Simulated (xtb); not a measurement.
# C₄H₇P: energy and gradient calculation

C₄H₇P, computed with GFN1-xTB (xtb 6.7.1).

The geometry comes from this level: GFN2-xTB.

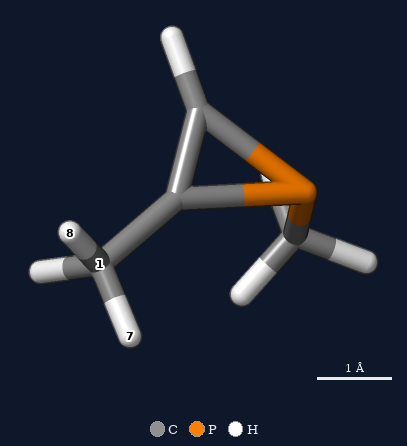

**Figure 1.** The structure (stick view, seen at a tilt; atoms are numbered from 1 in the order of the input).

## The input (mol.coord)
```
$coord
     -3.171168306996      0.812884589769      1.773696940574  c
     -0.849091742317     -0.618809716770      1.240246152853  c
      1.346770014498     -1.387909352231      2.078774326133  c
      0.806572904513     -2.532970000187     -1.153469929210  p
      2.394831020477      0.018727185895     -3.049734506227  c
     -2.717256091861      2.801065445488      2.070742990104  h
     -4.508489690871      0.663142691654      0.218471237268  h
     -4.054690859303      0.093824902088      3.490645405625  h
      2.618423415543     -1.385490502792      3.643637632675  h
      4.143035555630      0.604882435231     -2.138508568933  h
      2.835307282866     -0.716980988944     -4.918749232527  h
      1.155794292344      1.647633310800     -3.255733551073  h
$end
```

Run on 1 thread of Arm Neoverse V2, 128 GiB of memory available, shared host.

Run as:
```bash
xtb --grad --gfn1 -- mol.coord > run.log
```

## Output
```
* xtb version 6.7.1
   ID    Z sym.   atoms
    1    6 c      1-3, 5
    2   15 p      4
    3    1 h      6-12

           -------------------------------------------------
          |                Calculation Setup                |
           -------------------------------------------------

          program call               : xtb --grad --gfn1 -- mol.coord
          coordinate file            : mol.coord
          omp threads                :                     1

########################################################################
[WARNING] Please study the warnings concerning your input carefully
-1- prog_main_parseArguments: The use of '--gfn1' is discouraged, please use '--gfn 1' next time
########################################################################

           -------------------------------------------------
          |                 G F N 1 - x T B                 |
           -------------------------------------------------

      * Hamiltonian:
        H0-scaling (s, p, d)           1.850000    2.250000    2.000000
        zeta-weighting                 0.000000
      * Dispersion:
        s8                             2.400000
        a1                             0.630000
        a2                             5.000000
        s9                             0.000000
      * Repulsion:
        kExp                           1.500000
        rExp                           1.000000
      * Coulomb:
        alpha                          2.000000
        third order                    atomic
        anisotropic                    false
      * Halogen bond correction:
        rad-scale                      1.300000
        damping                        0.440000

          ...................................................
          :                      SETUP                      :
          :.................................................:
          :  # basis functions                  40          :
          :  # atomic orbitals                  39          :
          :  # shells                           25          :
          :  # electrons                        28          :
          :  # halogen bonds                     0          :
          :  max. iterations                   250          :
          :  Hamiltonian                  GFN1-xTB          :
          :  restarted?                      false          :
          :  GBSA solvation                  false          :
          :  PC potential                    false          :
          :  electronic temp.          300.0000000     K    :
          :  accuracy                    1.0000000          :
          :  -> integral cutoff          0.2500000E+02      :
          :  -> integral neglect         0.1000000E-07      :
          :  -> SCF convergence          0.1000000E-05 Eh   :
          :  -> wf. convergence          0.2000000E-04 e    :
          :  Broyden damping             0.4000000          :
          :  net charge                          0          :
          :  unpaired electrons                  0          :
          ...................................................

 iter      E             dE          RMSdq      gap      omega  full diag
   1    -14.9729178 -0.149729E+02  0.815E+00    4.52       0.0  T
   2    -14.9881266 -0.152089E-01  0.488E+00    4.31       1.0  T
   3    -14.9793044  0.882224E-02  0.106E+00    4.10       1.0  T
   4    -14.9876217 -0.831727E-02  0.340E-01    4.35       1.0  T
   5    -14.9888528 -0.123112E-02  0.260E-01    4.21       1.0  T
   6    -14.9901513 -0.129854E-02  0.146E-02    4.27       2.0  T
   7    -14.9901536 -0.229468E-05  0.244E-03    4.27      11.8  T
   8    -14.9901537 -0.518913E-07  0.234E-04    4.27     123.4  T
   9    -14.9901537 -0.266278E-09  0.514E-05    4.27     561.2  T
  10    -14.9901537 -0.666134E-11  0.172E-05    4.27    1675.4  T

   *** convergence criteria satisfied after 10 iterations ***

         #    Occupation            Energy/Eh            Energy/eV
      -------------------------------------------------------------
         1        2.0000           -0.7397408             -20.1294
       ...           ...                  ...                  ...
         8        2.0000           -0.5262227             -14.3192
         9        2.0000           -0.5102181             -13.8837
        10        2.0000           -0.5066408             -13.7864
        11        2.0000           -0.4720281             -12.8445
        12        2.0000           -0.4431735             -12.0594
        13        2.0000           -0.4033852             -10.9767
        14        2.0000           -0.3981682             -10.8347 (HOMO)
        15                         -0.2411913              -6.5631 (LUMO)
        16                         -0.2169111              -5.9025
        17                         -0.1724417              -4.6924
        18                         -0.1405475              -3.8245
        19                         -0.1136695              -3.0931
       ...                                ...                  ...
        39                          0.8766738              23.8555
      -------------------------------------------------------------
                  HL-Gap            0.1569769 Eh            4.2716 eV
             Fermi-level           -0.3196798 Eh           -8.6989 eV

 SCC (total)                   0 d,  0 h,  0 min,  0.008 sec
 SCC setup                      ...        0 min,  0.000 sec (  1.117%)
 Dispersion                     ...        0 min,  0.000 sec (  0.386%)
 classical contributions        ...        0 min,  0.000 sec (  0.107%)
 integral evaluation            ...        0 min,  0.002 sec ( 22.756%)
 iterations                     ...        0 min,  0.003 sec ( 33.393%)
 molecular gradient             ...        0 min,  0.003 sec ( 40.994%)
 printout                       ...        0 min,  0.000 sec (  1.128%)

         :::::::::::::::::::::::::::::::::::::::::::::::::::::
         ::                     SUMMARY                     ::
         :::::::::::::::::::::::::::::::::::::::::::::::::::::
         :: total energy             -14.774528309403 Eh    ::
         :: gradient norm              0.022222210152 Eh/a0 ::
         :: HOMO-LUMO gap              4.271558492414 eV    ::
         ::.................................................::
         :: SCC energy               -14.990153686208 Eh    ::
         :: -> electrostatic           0.000892400143 Eh    ::
         :: repulsion energy           0.219982108092 Eh    ::
         :: dispersion energy         -0.004356731287 Eh    ::
         :: halogen bond corr.         0.000000000000 Eh    ::
         :: add. restraining           0.000000000000 Eh    ::
         :: total charge               0.000000000000 e     ::
         :::::::::::::::::::::::::::::::::::::::::::::::::::::

           -------------------------------------------------
          |                Property Printout                |
           -------------------------------------------------

    * Orbital Energies and Occupations

         #    Occupation            Energy/Eh            Energy/eV
      -------------------------------------------------------------
         1        2.0000           -0.7397408             -20.1294
         2        2.0000           -0.6481550             -17.6372
         3        2.0000           -0.6228265             -16.9480
         4        2.0000           -0.6024123             -16.3925
         5        2.0000           -0.5708011             -15.5323
         6        2.0000           -0.5378045             -14.6344
         7        2.0000           -0.5348606             -14.5543
         8        2.0000           -0.5262227             -14.3192
         9        2.0000           -0.5102181             -13.8837
        10        2.0000           -0.5066408             -13.7864
        11        2.0000           -0.4720281             -12.8445
        12        2.0000           -0.4431735             -12.0594
        13        2.0000           -0.4033852             -10.9767
        14        2.0000           -0.3981682             -10.8347 (HOMO)
        15                         -0.2411913              -6.5631 (LUMO)
        16                         -0.2169111              -5.9025
        17                         -0.1724417              -4.6924
        18                         -0.1405475              -3.8245
        19                         -0.1136695              -3.0931
        20                         -0.0882824              -2.4023
        21                         -0.0714181              -1.9434
        22                         -0.0691195              -1.8808
        23                         -0.0599456              -1.6312
        24                         -0.0549132              -1.4943
        25                         -0.0430672              -1.1719
       ...                                ...                  ...
        39                          0.8766738              23.8555
      -------------------------------------------------------------
                  HL-Gap            0.1569769 Eh            4.2716 eV
             Fermi-level           -0.3196798 Eh           -8.6989 eV

  Mulliken/CM5 charges         n(s)   n(p)   n(d)
     1     -0.07551 -0.21802   1.000  3.076  0.000
     2     -0.00507  0.01078   1.096  2.909  0.000
     3     -0.07859 -0.09964   1.067  3.012  0.000
     4      0.03597 -0.07659   1.838  2.954  0.173
     5     -0.13720 -0.25324   1.017  3.120  0.000
     6      0.04480  0.09695   0.955  0.000  0.000
     7      0.03407  0.08659   0.966  0.000  0.000
     8      0.04329  0.09547   0.957  0.000  0.000
     9      0.04163  0.09776   0.958  0.000  0.000
    10      0.03431  0.08886   0.966  0.000  0.000
    11      0.02996  0.08414   0.970  0.000  0.000
    12      0.03235  0.08694   0.968  0.000  0.000

Wiberg/Mayer (AO) data.
largest (>0.10) Wiberg bond orders for each atom

 ---------------------------------------------------------------------------
     #   Z sym  total        # sym  WBO       # sym  WBO       # sym  WBO
 ---------------------------------------------------------------------------
     1   6      3.997 --     2      1.034     7      0.984     8      0.967
                             6      0.966
     2   6      3.952 --     3      1.875     1      1.034     4      0.990
     3   6      3.964 --     2      1.875     4      1.018     9      0.969
     4  15      3.154 --     5      1.020     3      1.018     2      0.990
     5   6      3.991 --     4      1.020    11      0.978    12      0.975
                            10      0.974
     6   1      1.005 --     1      0.966
     7   1      1.011 --     1      0.984
     8   1      1.006 --     1      0.967
     9   1      1.000 --     3      0.969
    10   1      1.006 --     5      0.974
    11   1      1.009 --     5      0.978
    12   1      1.006 --     5      0.975
 ---------------------------------------------------------------------------

Topologies differ in total number of bonds
Writing topology from bond orders to xtbtopo.mol

 dipole moment from electron density (au)
     X       Y       Z
  -0.1495   0.5202   0.1851  total (Debye):    1.454

           -------------------------------------------------
          | TOTAL ENERGY              -14.774528309403 Eh   |
          | GRADIENT NORM               0.022222210152 Eh/α |
          | HOMO-LUMO GAP               4.271558492414 eV   |
           -------------------------------------------------

------------------------------------------------------------------------
------------------------------------------------------------------------
 total:
 *  cpu-time:     0 d,  0 h,  0 min,  0.013 sec
 * ratio c/w:     0.998 speedup
 SCF:
 *  cpu-time:     0 d,  0 h,  0 min,  0.008 sec
 * ratio c/w:     1.000 speedup
```

## Standard error
```
normal termination of xtb
```

## Key numbers

- outcome: converged
- electrons treated: 28
- total energy: −14.774528 hartree
- dispersion energy: −0.004357 hartree
- basis functions: 40
- largest force: 0.736 eV/Å
- HOMO: −10.83 eV
- LUMO: −6.56 eV
- dipole moment: 1.45 D
- peak memory: 0.07 GiB
